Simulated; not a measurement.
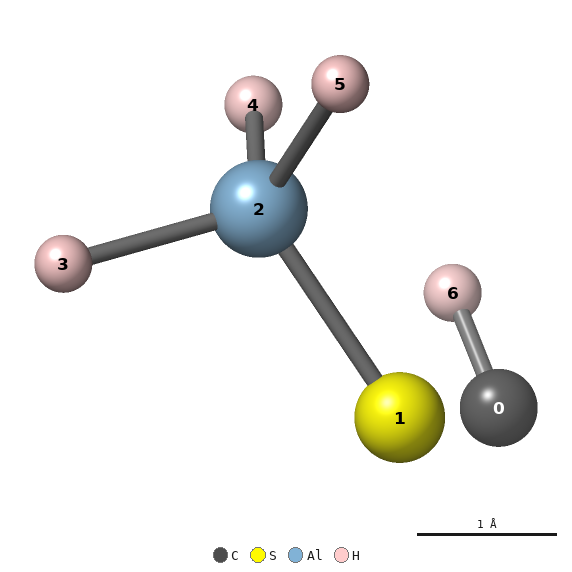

Starting geometry of the run. Atoms are numbered from 0, in the order of the input.

Input:

```yaml
crystal:
  periodic: [false, false, false]
  atoms:
    - {symbol: C, position_ang: [1.053528, -1.941660, 0.044693]}
    - {symbol: S, position_ang: [-0.937448, -1.084609, -0.213705]}
    - {symbol: Al, position_ang: [-0.625614, 0.705126, -0.052936]}
    - {symbol: H, position_ang: [-1.092136, 1.396001, -1.323939]}
    - {symbol: H, position_ang: [0.850499, 0.996512, 0.162900]}
    - {symbol: H, position_ang: [-1.419454, 1.234609, 1.130223]}
    - {symbol: H, position_ang: [1.830992, -1.239421, 0.205967]}
basis:
  gaussian: {orbitals: def2-SVP}
magnetization: {spin_polarized: true, initial_magnetization: 1}
hamiltonian: {xc: pbe, dispersion: d4}
relax: {f_tol: 0.03, max_steps: 250}
```

It was started with:

```sh
dft run in.yaml --threads 2 --pin off --events-out ev --progress --plain --max-ram 4352MiB
```

Output (its end):

```
mean field -18514.91074094 eV, -680.4104198721 hartree, gradient 2.2e-5 eV, S^2 0.756263; 1 other end points of the search recorded, 0 dependent functions left out
the calculation of the forces begins
reference -18514.91077679 eV, -680.4104211898 hartree; 20, 19 occupied and 50, 51 virtual orbitals, 788 factors
Total energy: -18515.04319073 eV, -680.4152873123 hartree
Atom 0 at     0.813142    -1.940138     0.002060 Å, force     0.001429     0.004219     0.001481 eV/Å
Atom 1 at    -0.687413    -1.469086    -0.170155 Å, force     0.000401    -0.016601    -0.003101 eV/Å
Atom 2 at    -0.559959     1.105865    -0.015256 Å, force     0.017778     0.015824     0.009275 eV/Å
Atom 3 at    -1.153976     1.345586    -1.491584 Å, force    -0.008571     0.002496    -0.008713 eV/Å
Atom 4 at     1.029239     1.226203     0.218596 Å, force    -0.009600     0.002363    -0.000967 eV/Å
Atom 5 at    -1.548270     1.196034     1.252399 Å, force    -0.004999     0.002662     0.001849 eV/Å
Atom 6 at     1.767604    -1.397906     0.157143 Å, force     0.003561    -0.010962     0.000175 eV/Å
Dipole moment:     0.225653    -0.386993     0.008831 e Å
```

The run behind this (7 atoms in its input) took 20 s of wall time on 2 threads of Arm Neoverse V2. The host was shared with other jobs. The program was a development build.
